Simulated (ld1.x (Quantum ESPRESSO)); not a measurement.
## Pseudopotential generation, with input and output: Tc

Technetium (Tc, Z = 43), core [Ar] 3d10, reference valence 4s2 4p6 4d5 5s2 5p0, valence charge 15. Level asked for: RRKJ potential, PBE, scalar-relativistic, made with ld1.x (Quantum ESPRESSO) 7.5.

**Input**
```
 &input
   title='Tc', zed=43., rel=1, dft='PBE', iswitch=3,
   config='[Kr] 4d5 5s2 5p0',
   nld=3, rlderiv=2.20, eminld=-7.0, emaxld=5.0, deld=0.02
 /
 &inputp
   pseudotype=2, tm=.false., rho0=0.001, lloc=1,
   nlcc=.false.,
   file_pseudopw='Tc.UPF', file_wfcaegen='ae.wfc', file_wfcncgen='nc.wfc', file_beta='beta', file_chi='chi'
 /
3
4S  1  0   2.00   0.00  0.45  0.45  0.0
4D  3  2   5.00   0.00  2.00  2.00  0.0
4P  2  1   6.00   0.00  1.25  1.25  0.0
 &test
   configts(1)='4s2 4p6 4d5 5s2 5p0'
 /
```

Run as:
```bash
ld1.x < Tc.in > Tc.out
```

**The program's output**
```
     Program LD1 v.7.5
     --------------------------- All-electron run ----------------------------

     Tc
     scalar relativistic calculation

     atomic number is 43.00
     dft =PBE   lsd =0 sic =0 latt =0  beta=0.20 tr2=1.0E-14
     Exchange-correlation= PBE
                           (   1   4   3   4   0   0   0)
     mesh =1231 r(mesh) = 100.86670 a.u. xmin = -7.00 dx = 0.01250
     1 Ry =  13.60569312 eV, c = 137.03599908

     n l     nl                  e(Ry)          e(Ha)          e(eV)
     1 0     1S 1( 2.00)     -1533.8247      -766.9124    -20868.7484
     2 0     2S 1( 2.00)      -218.8342      -109.4171     -2977.3903
     2 1     2P 1( 6.00)      -195.8504       -97.9252     -2664.6804
     3 0     3S 1( 2.00)       -38.1192       -19.0596      -518.6378
     3 1     3P 1( 6.00)       -30.5742       -15.2871      -415.9830
     4 0     4S 1( 2.00)        -5.3933        -2.6966       -73.3789
     4 1     4P 1( 6.00)        -3.3326        -1.6663       -45.3425
     3 2     3D 1(10.00)       -18.3662        -9.1831      -249.8853
     4 2     4D 1( 5.00)        -0.4896        -0.2448        -6.6620
     5 0     5S 1( 2.00)        -0.3706        -0.1853        -5.0429
     5 1     5P 1( 0.00)        -0.1029        -0.0514        -1.3994

     final scf error:  3.4E-15 reached in  30 iterations

     Etot =   -8571.189731 Ry,   -4285.594865 Ha, -116616.977176 eV

     Ekin =    8850.475970 Ry,    4425.237985 Ha,  120416.860039 eV
     Encl =  -20656.530526 Ry,  -10328.265263 Ha, -281046.415320 eV
     Eh   =    3491.280887 Ry,    1745.640443 Ha,   47501.296354 eV
     Exc  =    -256.416062 Ry,    -128.208031 Ha,   -3488.718250 eV

     normalization and overlap integrals

     s(1S/1S) =  1.000000  <r> =   0.0343  <r2> =    0.0016  r(max) =   0.0224
     s(2S/2S) =  1.000000  <r> =   0.1496  <r2> =    0.0264  r(max) =   0.1257
     s(2P/2P) =  1.000000  <r> =   0.1304  <r2> =    0.0208  r(max) =   0.1004
     s(3S/3S) =  1.000000  <r> =   0.4154  <r2> =    0.1976  r(max) =   0.3730
     s(3P/3P) =  1.000000  <r> =   0.4163  <r2> =    0.2016  r(max) =   0.3638
     s(4S/4S) =  1.000000  <r> =   1.0575  <r2> =    1.2673  r(max) =   0.9525
     s(4P/4P) =  1.000000  <r> =   1.1723  <r2> =    1.5755  r(max) =   1.0266
     s(3D/3D) =  1.000000  <r> =   0.3990  <r2> =    0.1910  r(max) =   0.3131
     s(4D/4D) =  1.000000  <r> =   1.7230  <r2> =    3.6611  r(max) =   1.2697
     s(5S/5S) =  1.000000  <r> =   3.3005  <r2> =   12.5253  r(max) =   2.7218
     s(5P/5P) =  1.000000  <r> =   4.7768  <r2> =   26.9781  r(max) =   3.6741

     ------------------------ End of All-electron run ------------------------

     --------------------- Generating NC pseudopotential ---------------------

      Generating local pot.: lloc=1, matching radius rcloc =   1.2500

      Wfc   4S  rcut= 0.456  Estimated cut-off energy=      323.84 Ry
      Using 4 Bessel functions for this wfc, rho(0) = 0.001
     l=   0 Node at 0.03139207
      This function has    1 nodes for 0 < r <    0.456

 %%%%%%%%%%%%%%%%%%%%%%%%%%%%%%%%%%%%%%%%%%%%%%%%%%%%%%%%%%%%%%%%%%%%%%%%%%%%%%
     Error in routine compute_phi (1):
     phi has nodes before r_c
 %%%%%%%%%%%%%%%%%%%%%%%%%%%%%%%%%%%%%%%%%%%%%%%%%%%%%%%%%%%%%%%%%%%%%%%%%%%%%%

     stopping ...
```

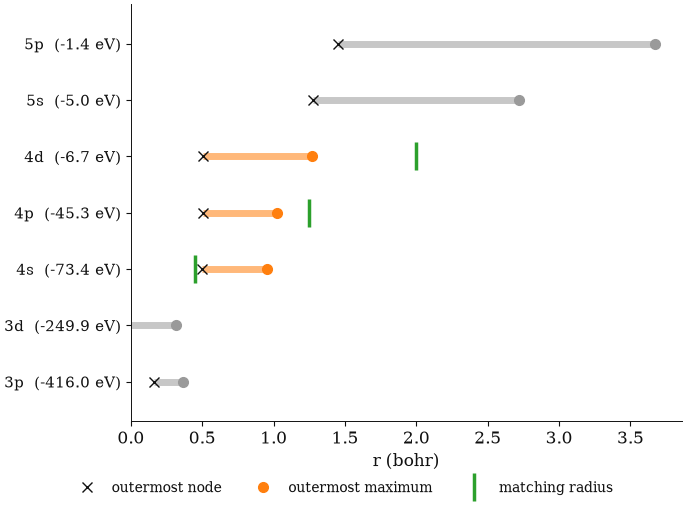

Outer shells of the all-electron reference atom: each bar runs from the outermost node (or the nucleus) to the outermost maximum of u(r); the tick is the radius chosen for the pseudo-wave. Shells without a tick have no pseudo-wave of their own. Levels, nodes and maxima are from ld1.x, scalar-relativistic.

- Radii against the shells: 4s: 0.45 bohr, inside the outermost node; 4p: 1.25 bohr, outside the maximum; 4d: 2.00 bohr, outside the maximum.

**What the run reported**

- outcome: ended with an error
- hardware: 1 CPU thread, shared host
- wall time: 0.68 s

**Diagnosis**

The generator stopped with the message “compute_phi: phi has nodes before r_c”. In words: the RRKJ expansion in Bessel functions gave a pseudo-wave with a node inside its radius. The 4s radius (0.450 bohr) lies inside the outermost all-electron node (0.496 bohr).
